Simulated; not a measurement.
# Run report: InGaAs$_{2}$, molecular dynamics (part 1 of 2)

System: InGaAs$_{2}$ (4 atoms in the cell).
Method: DFT, r2SCAN, plane waves, PAW, no spin polarisation.

The structure was built on a prototype by a generator; it need not be a known phase. The geometry comes from this level: r2SCAN. It belongs to a series of runs on one base structure; here: NVT, Langevin thermostat at 800 K.

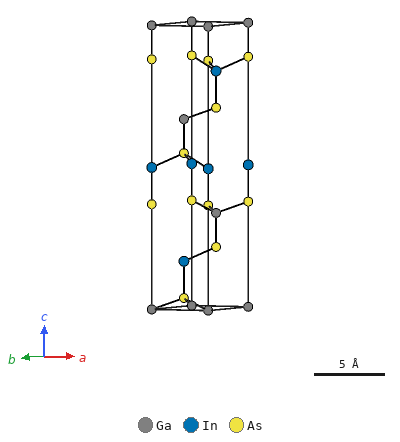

**Figure 1.** The starting structure (ball-and-stick view of the cell 3 times as large as that of the calculation, set on its symmetry axes, seen at an oblique angle). An atom can appear more than once, as a periodic image. Near neighbours in the periodic cell (some may lie outside the picture): Ga has 4 As at 2.45 to 2.52 Å; In has 4 As at 2.59 to 2.64 Å; As has 3 Ga at 2.52 Å and 1 In at 2.64 Å; As has 1 Ga at 2.45 Å and 3 In at 2.59 Å.

## Results in brief

- outcome: finished
- mean temperature over the second half: 250 K
- trajectory: 20 steps, 40 fs
- ensemble: nvt_langevin
- temperature in the input: 800 K
- time step: 2.0 fs
- space group of the start (tolerance 0.01 Å): R3m (160)
- electrons treated: 56
- potential energy (free energy of the electrons) (last step): −19132.4954 eV
- Fermi energy (last step): 7.802 eV
- largest force (length of the vector) (last step): 1.485 eV/Å
- hardware: 4 threads of Arm Neoverse V2, 112 GiB of memory available, shared host
- wall time: 2.2 min (CPU time 8.5 min)
- peak memory: 0.72 GiB

## Remarks

So short a trajectory is not equilibrated. The logged temperature at the start can lie below the typed one, since it is counted over all degrees of freedom. The temperature stays far from the 800 K of the thermostat over the second half: the run isn't equilibrated.

## The input
```yaml
crystal:
  lattice:
    - [2.0828440001, 1.202530544, 6.8182496339]
    - [-2.0828440001, 1.202530544, 6.8182496339]
    - [0.0, -2.4050610883, 6.8182496338]
  atoms:
    - { symbol: Ga, position: [0.999885315, -0.000114685, -0.000114685] }
    - { symbol: In, position: [0.4995097794, 0.4995097794, 0.4995097794] }
    - { symbol: As, position: [0.3703333142, 0.3703333142, 0.3703333142] }
    - { symbol: As, position: [0.8802715914, 0.8802715914, 0.8802715914] }
kpoints:
  mp_grid: { grid: [4, 4, 4] }
hamiltonian:
  xc: r2scan
scf:
  occupations: { method: fermi_dirac, width: 0.069 }
md:
  ensemble: nvt_langevin
  temperature: 800
  timestep: 2.0
  n_steps: 20
  initial_velocities: maxwell_boltzmann
  seed: 5593
```

Command:
```bash
dft run input.yaml --threads 4 --pin off --max-ram 3686MiB --backend cpu --events-out ev --progress --plain --runs-dir out
```

## Log
```
Warning: md: disabling space-group detection — thermal motion breaks the input geometry's symmetry, so no spatial operation reduces the k-mesh or symmetrises the density; time reversal is kept, so that k and −k are solved as one point where they differ and the mesh holds both, and exact exchange and, on two spinor components, a DFT+U term hold to it where the run has them: on two components no moment then forms, and a state that bears one, which a typed moment (crystal.atoms[].spin; refused beside efield: under a hybrid functional) reaches, can lie lower, under hf by electronvolts; crystal.symmetry.detect: false (a key that needs symmetry detection or time reversal refuses this as the deck is read) with time_reversal: false beside it drops time reversal too
basis.fft_grid_basis auto: the FFT boxes are laid along the combinations [[1, 0, -1], [0, 1, -1], [0, 0, 1]] of the cell's own vectors, 4.166, 4.166 and 7.230 Å long. The dense box has 32×32×54 points. Along the cell's own vectors, as sized, it would have 54×54×54, 2.85 times as many. Of the 6 symmetry operations that the crystal satisfies within crystal.symmetry.tolerance (time reversal apart; of a slab, those that keep its plane) the dense box along the cell's own vectors carries 6, and the one as laid loses 4 of those. basis.fft_grid_basis: typed keeps the cell's own vectors: state it where this run's energies or levels are differenced outside the engine with another run's, or held beside a run that keeps those vectors.
Engine: dft, aarch64-unknown-linux-gnu
Pseudopotentials: kind: paw
Pseudopotential: Ga, paw, valence charge 13, recommended cutoff 500 eV (meta_gga), Ga.paw
Pseudopotential: In, paw, valence charge 13, recommended cutoff 500 eV (meta_gga), In.paw
Pseudopotential: As, paw, valence charge 15, recommended cutoff 500 eV (meta_gga), As.paw
Functional definition: r2SCAN
  parameter k0 = 0.174
  parameter k1 = 0.065
  parameter a1 = 4.9479
  exchange = r2scan_x(k0 = k0, k1 = k1, a1 = a1)
  correlation = r2scan_c
Crystal: 4 atoms, lattice volume = 102.465 Å³
Basis set: ecut = 500 eV, 2599 PW (Γ), FFT grids on a1−a3, a2−a3, a3, exchange–correlation on 128×128×216 points (64 copies of the dense FFT grid, shifted against one another)
Bands: 34, of which v1, the nominal top of the filled ones, is band 28 counted from 1 (27 counted from 0)
Symmetry: 1 space group operations
k-points: 36 of 64 (time reversal used)
Non-local potential: Ga, projectors of the file, l = 0: 2, l = 1: 2, l = 2: 3, l = 3: 1
Non-local potential: In, projectors of the file, l = 0: 2, l = 1: 2, l = 2: 2, l = 3: 2
Non-local potential: As, projectors of the file, l = 0: 2, l = 1: 2, l = 2: 3, l = 3: 1
PAW form: soft (Blöchl's): semilocal exchange-correlation on the pseudo side does not see the compensation charge
PAW frozen core: Ga, regenerated for the run's functional (the file was generated under x = pbe(κ = 0.804, μ = 0.2195149727645171), c = pbe(β = 0.06672455060314922))
PAW frozen core: In, regenerated for the run's functional (the file was generated under x = pbe(κ = 0.804, μ = 0.2195149727645171), c = pbe(β = 0.06672455060314922))
PAW frozen core: As, regenerated for the run's functional (the file was generated under x = pbe(κ = 0.804, μ = 0.2195149727645171), c = pbe(β = 0.06672455060314922))
PAW one-centre angular grid: Ga, 590 points (default); XC on 160 Gauss nodes
PAW one-centre angular grid: In, 590 points (default); XC on 289 of its mesh's 2783 points in the sphere
PAW one-centre angular grid: As, 590 points (default); XC on 160 Gauss nodes
Initial density: superposition of atomic densities (neutral atoms: chi_scale 0, normalization atom), corrected by the library's trained network
Initial wavefunctions: pseudopotential atomic-orbital guess
Functional: x = r2scan, c = r2scan; τ floored in thin density (d = 2e-4 eV/Å³)
SCF iter   1: F=—  HF=-19132.644005 eV  |F-HF|=—  |Δ(HF+E_count)|=         —  Δρ=7.42e-3  dr2=2.91e-2  dr2_τ=1.32e-2  ethr=1.77e-3  ⟨swp⟩=6.0  Hψ=5039  notcnv=0
preconditioner: auto → Kerker (q_TF=auto, 2.467 Å⁻¹)  [metal: Δε(μ)=0.127 eV  Ē_g=15.024 eV  σ=0.069 eV  W_gap=0.40  n_scr=28 (ndim 8)  ℏωp=22.0 eV  f_vac=0.100  D(μ)=0.27/eV (n_scr^D=0)]
SCF iter   2: F=—  HF=-19132.659822 eV  |F-HF|=—  |Δ(HF+E_count)|=   1.58e-2  Δρ=3.01e-3  dr2=7.76e-3  dr2_τ=1.24e-4  ethr=5.19e-5  ⟨swp⟩=2.0  Hψ=2684  notcnv=0  defer=52
SCF iter   3: F=—  HF=-19132.659500 eV  |F-HF|=—  |Δ(HF+E_count)|=   3.22e-4  Δρ=1.89e-3  dr2=3.50e-3  dr2_τ=2.74e-5  ethr=1.39e-5  ⟨swp⟩=2.0  Hψ=1352  notcnv=0  defer=52
SCF iter   4: F=—  HF=-19132.659414 eV  |F-HF|=—  |Δ(HF+E_count)|=   8.61e-5  Δρ=4.05e-4  dr2=5.18e-4  dr2_τ=2.94e-6  ethr=6.25e-6  ⟨swp⟩=2.9  Hψ=1818  notcnv=0  defer=52
SCF iter   5: F=—  HF=-19132.659407 eV  |F-HF|=—  |Δ(HF+E_count)|=   7.08e-6  Δρ=1.89e-4  dr2=1.53e-4  dr2_τ=6.66e-7  ethr=9.24e-7  ⟨swp⟩=2.0  Hψ=2181  notcnv=0  defer=52
SCF iter   6: F=—  HF=-19132.659384 eV  |F-HF|=—  |Δ(HF+E_count)|=   2.28e-5  Δρ=1.10e-4  dr2=5.91e-5  dr2_τ=1.40e-7  ethr=2.73e-7  ⟨swp⟩=2.0  Hψ=2142  notcnv=0  defer=52
SCF iter   7: F=—  HF=-19132.659375 eV  |F-HF|=—  |Δ(HF+E_count)|=   9.26e-6  Δρ=5.61e-5  dr2=9.05e-6  dr2_τ=5.11e-8  ethr=1.06e-7  ⟨swp⟩=2.0  Hψ=1389  notcnv=0  defer=52
SCF iter   8: F=—  HF=-19132.659375 eV  |F-HF|=—  |Δ(HF+E_count)|=   8.85e-7  Δρ=1.74e-5  dr2=8.95e-7  dr2_τ=3.18e-9  ethr=1.62e-8  ⟨swp⟩=2.0  Hψ=1460  notcnv=0  defer=52
SCF iter   9: F=—  HF=-19132.659380 eV  |F-HF|=—  |Δ(HF+E_count)|=   4.51e-6  Δρ=7.21e-6  dr2=1.49e-7  dr2_τ=8.21e-10  ethr=1.60e-9  ⟨swp⟩=2.0  Hψ=2181  notcnv=0  defer=52
SCF iter  10: F=—  HF=-19132.659380 eV  |F-HF|=—  |Δ(HF+E_count)|=   6.41e-9  Δρ=4.43e-6  dr2=6.34e-8  dr2_τ=2.98e-10  ethr=2.66e-10  ⟨swp⟩=2.0  Hψ=2181  notcnv=0  defer=52
SCF iter  11: F=—  HF=-19132.659380 eV  |F-HF|=—  |Δ(HF+E_count)|=   1.97e-8  Δρ=1.88e-6  dr2=8.07e-9  dr2_τ=7.10e-11  ethr=1.13e-10  ⟨swp⟩=2.0  Hψ=2181  notcnv=0  defer=52
SCF iter  12: F=-19132.659380 eV  HF=-19132.659380 eV  |F-HF|=1.97e-9  |Δ(HF+E_count)|=   2.01e-9  Δρ=1.23e-6  dr2=1.88e-9  dr2_τ=1.61e-11  ethr=7.14e-12  ⟨swp⟩=4.0  Hψ=4215  notcnv=0
SCF 1 converged in 12 iterations: F = -19132.659380 eV  dr2 = 1.88e-9
  greatest PAW one-centre occupation: 0.999 electrons in one spin orbital (limit 2), on the As atom at site 2 (counted from 0), in its partial waves of l = 2
md step     0: t =     0.00 fs  T =   600.0 K  F+E_penalty+E_count = -19132.65937998 eV  E_kin = 0.310224 eV  (12 SCF iters)
Initial density: handed on by an earlier stage of this run
Initial wavefunctions: those handed on with the density
iter 1 solved again at ethr=1.03e-6 eV; its pass at ethr=3.10e-3 eV (dr2=5.75e-4 eV) is discarded
SCF iter   1: F=—  HF=-19132.655634 eV  |F-HF|=—  |Δ(HF+E_count)|=         —  Δρ=1.09e-3  dr2=5.56e-4  dr2_τ=1.47e-3  ethr=1.03e-6  ⟨swp⟩=2.0  Hψ=6537  notcnv=0
preconditioner: auto → Kerker (q_TF=auto, 2.467 Å⁻¹)  [metal: Δε(μ)=0.127 eV  Ē_g=14.932 eV  σ=0.069 eV  W_gap=0.41  n_scr=28 (ndim 8)  ℏωp=22.0 eV  f_vac=0.098  D(μ)=0.26/eV (n_scr^D=0)]
SCF iter   2: F=—  HF=-19132.657742 eV  |F-HF|=—  |Δ(HF+E_count)|=   2.11e-3  Δρ=6.04e-4  dr2=1.47e-4  dr2_τ=1.92e-6  ethr=9.93e-7  ⟨swp⟩=2.1  Hψ=1879  notcnv=0
SCF iter   3: F=—  HF=-19132.657767 eV  |F-HF|=—  |Δ(HF+E_count)|=   2.52e-5  Δρ=1.53e-4  dr2=2.99e-5  dr2_τ=3.50e-7  ethr=2.63e-7  ⟨swp⟩=2.0  Hψ=1556  notcnv=0
SCF iter   4: F=—  HF=-19132.657776 eV  |F-HF|=—  |Δ(HF+E_count)|=   8.92e-6  Δρ=4.84e-5  dr2=7.67e-6  dr2_τ=3.68e-8  ethr=5.34e-8  ⟨swp⟩=2.3  Hψ=1722  notcnv=0
SCF iter   5: F=—  HF=-19132.657778 eV  |F-HF|=—  |Δ(HF+E_count)|=   1.40e-6  Δρ=1.97e-5  dr2=1.42e-6  dr2_τ=1.13e-8  ethr=1.37e-8  ⟨swp⟩=2.0  Hψ=1873  notcnv=0
SCF iter   6: F=—  HF=-19132.657779 eV  |F-HF|=—  |Δ(HF+E_count)|=   1.09e-6  Δρ=1.44e-5  dr2=5.42e-7  dr2_τ=3.18e-9  ethr=2.54e-9  ⟨swp⟩=2.0  Hψ=2231  notcnv=0
SCF iter   7: F=—  HF=-19132.657779 eV  |F-HF|=—  |Δ(HF+E_count)|=   1.32e-7  Δρ=6.36e-6  dr2=1.20e-7  dr2_τ=1.36e-9  ethr=9.67e-10  ⟨swp⟩=2.0  Hψ=1873  notcnv=0
SCF iter   8: F=—  HF=-19132.657779 eV  |F-HF|=—  |Δ(HF+E_count)|=   2.66e-9  Δρ=4.12e-6  dr2=4.38e-8  dr2_τ=3.77e-10  ethr=2.14e-10  ⟨swp⟩=2.0  Hψ=2053  notcnv=0
SCF iter   9: F=—  HF=-19132.657779 eV  |F-HF|=—  |Δ(HF+E_count)|=   8.79e-9  Δρ=1.99e-6  dr2=1.00e-8  dr2_τ=2.25e-10  ethr=7.83e-11  ⟨swp⟩=2.0  Hψ=2053  notcnv=0
SCF iter  10: F=-19132.657779 eV  HF=-19132.657779 eV  |F-HF|=1.67e-10  |Δ(HF+E_count)|=  7.86e-10  Δρ=7.43e-7  dr2=1.26e-9  dr2_τ=4.21e-11  ethr=7.14e-12  ⟨swp⟩=4.3  Hψ=4202  notcnv=0
SCF 2 converged in 10 iterations: F = -19132.657779 eV  dr2 = 1.26e-9
md step     1: t =     2.00 fs  T =   608.4 K  F+E_penalty+E_count = -19132.65777857 eV  E_kin = 0.314583 eV  (10 SCF iters)
[... from here on the SCF iterations and repeated set-up lines of each step are left out, up to the last step ...]
SCF 3 converged in 10 iterations: F = -19132.652492 eV  dr2 = 1.12e-9
md step     2: t =     4.00 fs  T =   560.0 K  F+E_penalty+E_count = -19132.65249217 eV  E_kin = 0.289544 eV  (10 SCF iters)
SCF 4 converged in 10 iterations: F = -19132.644124 eV  dr2 = 8.79e-10
md step     3: t =     6.00 fs  T =   392.0 K  F+E_penalty+E_count = -19132.64412386 eV  E_kin = 0.202681 eV  (10 SCF iters)
SCF 5 converged in 10 iterations: F = -19132.634629 eV  dr2 = 5.78e-10
md step     4: t =     8.00 fs  T =   269.3 K  F+E_penalty+E_count = -19132.63462892 eV  E_kin = 0.139243 eV  (10 SCF iters)
SCF 6 converged in 6 iterations: F = -19132.623575 eV  dr2 = 1.10e-9
md step     5: t =    10.00 fs  T =   300.1 K  F+E_penalty+E_count = -19132.62357545 eV  E_kin = 0.155186 eV  (6 SCF iters)
SCF 7 converged in 6 iterations: F = -19132.610486 eV  dr2 = 2.70e-9
md step     6: t =    12.00 fs  T =   302.3 K  F+E_penalty+E_count = -19132.61048646 eV  E_kin = 0.156289 eV  (6 SCF iters)
SCF 8 converged in 6 iterations: F = -19132.597589 eV  dr2 = 1.96e-9
md step     7: t =    14.00 fs  T =   197.7 K  F+E_penalty+E_count = -19132.59758942 eV  E_kin = 0.102243 eV  (6 SCF iters)
SCF 9 converged in 6 iterations: F = -19132.586884 eV  dr2 = 1.59e-9
md step     8: t =    16.00 fs  T =   152.4 K  F+E_penalty+E_count = -19132.58688418 eV  E_kin = 0.078809 eV  (6 SCF iters)
SCF 10 converged in 6 iterations: F = -19132.576784 eV  dr2 = 1.61e-9
md step     9: t =    18.00 fs  T =   120.2 K  F+E_penalty+E_count = -19132.57678447 eV  E_kin = 0.062129 eV  (6 SCF iters)
SCF 11 converged in 9 iterations: F = -19132.566551 eV  dr2 = 1.59e-9
md step    10: t =    20.00 fs  T =   134.3 K  F+E_penalty+E_count = -19132.56655089 eV  E_kin = 0.069439 eV  (9 SCF iters)
SCF 12 converged in 6 iterations: F = -19132.557506 eV  dr2 = 2.10e-9
md step    11: t =    22.00 fs  T =   134.6 K  F+E_penalty+E_count = -19132.55750620 eV  E_kin = 0.069574 eV  (6 SCF iters)
SCF 13 converged in 6 iterations: F = -19132.550413 eV  dr2 = 3.56e-9
md step    12: t =    24.00 fs  T =   161.0 K  F+E_penalty+E_count = -19132.55041262 eV  E_kin = 0.083267 eV  (6 SCF iters)
SCF 14 converged in 6 iterations: F = -19132.544388 eV  dr2 = 2.51e-9
md step    13: t =    26.00 fs  T =   272.2 K  F+E_penalty+E_count = -19132.54438765 eV  E_kin = 0.140757 eV  (6 SCF iters)
SCF 15 converged in 7 iterations: F = -19132.538187 eV  dr2 = 1.57e-9
md step    14: t =    28.00 fs  T =   264.3 K  F+E_penalty+E_count = -19132.53818665 eV  E_kin = 0.136674 eV  (7 SCF iters)
SCF 16 converged in 5 iterations: F = -19132.533409 eV  dr2 = 2.04e-9
md step    15: t =    30.00 fs  T =   243.2 K  F+E_penalty+E_count = -19132.53340894 eV  E_kin = 0.125766 eV  (5 SCF iters)
SCF 17 converged in 5 iterations: F = -19132.527500 eV  dr2 = 2.64e-9
md step    16: t =    32.00 fs  T =   320.9 K  F+E_penalty+E_count = -19132.52749983 eV  E_kin = 0.165914 eV  (5 SCF iters)
SCF 18 converged in 5 iterations: F = -19132.517724 eV  dr2 = 2.16e-9
md step    17: t =    34.00 fs  T =   312.5 K  F+E_penalty+E_count = -19132.51772443 eV  E_kin = 0.161558 eV  (5 SCF iters)
SCF 19 converged in 6 iterations: F = -19132.508699 eV  dr2 = 6.39e-10
md step    18: t =    36.00 fs  T =   301.1 K  F+E_penalty+E_count = -19132.50869862 eV  E_kin = 0.155692 eV  (6 SCF iters)
SCF 20 converged in 5 iterations: F = -19132.501570 eV  dr2 = 1.75e-9
md step    19: t =    38.00 fs  T =   274.3 K  F+E_penalty+E_count = -19132.50156966 eV  E_kin = 0.141849 eV  (5 SCF iters)
iter 1 solved again at ethr=2.31e-7 eV; its pass at ethr=3.10e-3 eV (dr2=1.29e-4 eV) is discarded
SCF iter   1: F=—  HF=-19132.494882 eV  |F-HF|=—  |Δ(HF+E_count)|=         —  Δρ=5.14e-4  dr2=1.69e-4  dr2_τ=5.06e-4  ethr=2.31e-7  ⟨swp⟩=2.7  Hψ=6066  notcnv=0
automatic band count: iteration 1 solves 32 bands in place of 34: the levels show a gap, and the empty bands left out lie too high to hold charge; the band table lists the bands solved (type scf.n_extra_bands for more)
preconditioner: auto → Resta (q_TF=auto, 2.467 Å⁻¹)  ε∞=3.4  [insulator: Δε(μ)=0.179 eV  Ē_g=14.089 eV  σ=0.069 eV  W_gap=0.56  n_scr=28 (ndim 8)  ℏωp=22.0 eV  f_vac=0.095  D(μ)=0.20/eV (n_scr^D=0)  ε∞_Penn≈3.4]
SCF iter   2: F=—  HF=-19132.495413 eV  |F-HF|=—  |Δ(HF+E_count)|=   5.32e-4  Δρ=2.80e-4  dr2=4.20e-5  dr2_τ=6.62e-7  ethr=2.31e-7  ⟨swp⟩=2.0  Hψ=1805  notcnv=0
SCF iter   3: F=—  HF=-19132.495422 eV  |F-HF|=—  |Δ(HF+E_count)|=   8.34e-6  Δρ=7.47e-5  dr2=4.11e-6  dr2_τ=2.46e-7  ethr=7.50e-8  ⟨swp⟩=2.0  Hψ=1772  notcnv=0
SCF iter   4: F=—  HF=-19132.495428 eV  |F-HF|=—  |Δ(HF+E_count)|=   5.99e-6  Δρ=1.87e-5  dr2=3.36e-7  dr2_τ=1.17e-8  ethr=7.34e-9  ⟨swp⟩=2.0  Hψ=2161  notcnv=0
SCF iter   5: F=—  HF=-19132.495428 eV  |F-HF|=—  |Δ(HF+E_count)|=   3.28e-8  Δρ=7.95e-6  dr2=6.43e-8  dr2_τ=1.71e-9  ethr=6.00e-10  ⟨swp⟩=2.0  Hψ=2161  notcnv=0
SCF iter   6: F=—  HF=-19132.495428 eV  |F-HF|=—  |Δ(HF+E_count)|=   2.08e-8  Δρ=2.69e-6  dr2=8.75e-9  dr2_τ=3.93e-10  ethr=1.15e-10  ⟨swp⟩=2.0  Hψ=2161  notcnv=0
SCF iter   7: F=-19132.495428 eV  HF=-19132.495428 eV  |F-HF|=2.36e-10  |Δ(HF+E_count)|=   5.30e-9  Δρ=1.16e-6  dr2=1.33e-9  dr2_τ=2.83e-11  ethr=7.14e-12  ⟨swp⟩=4.4  Hψ=4232  notcnv=0
SCF 21 converged in 7 iterations: F = -19132.495428 eV  dr2 = 1.33e-9
md step    20: t =    40.00 fs  T =   327.0 K  F+E_penalty+E_count = -19132.49542769 eV  E_kin = 0.169083 eV  (7 SCF iters)
iter 1 solved again at ethr=2.37e-12 eV; its pass at ethr=3.10e-3 eV (dr2=1.33e-9 eV) is discarded
SCF iter   1: F=—  HF=-19132.495428 eV  |F-HF|=—  |Δ(HF+E_count)|=         —  Δρ=1.16e-6  dr2=1.33e-9  dr2_τ=2.83e-11  ethr=2.37e-12  ⟨swp⟩=1.9  Hψ=4825  notcnv=0
preconditioner: auto → Resta (q_TF=auto, 2.467 Å⁻¹)  ε∞=3.2  [insulator: Δε(μ)=0.177 eV  Ē_g=14.910 eV  σ=0.069 eV  W_gap=0.56  n_scr=28 (ndim 8)  ℏωp=22.0 eV  f_vac=0.095  D(μ)=0.20/eV (n_scr^D=0)  ε∞_Penn≈3.2]
SCF iter   2: F=-19132.495428 eV  HF=-19132.495428 eV  |F-HF|=4.11e-10  |Δ(HF+E_count)|=  1.82e-10  Δρ=6.86e-7  dr2=4.93e-10  dr2_τ=6.95e-12  ethr=2.37e-12  ⟨swp⟩=4.0  Hψ=3863  notcnv=0
SCF 22 converged in 2 iterations: F = -19132.495428 eV  dr2 = 4.93e-10
```
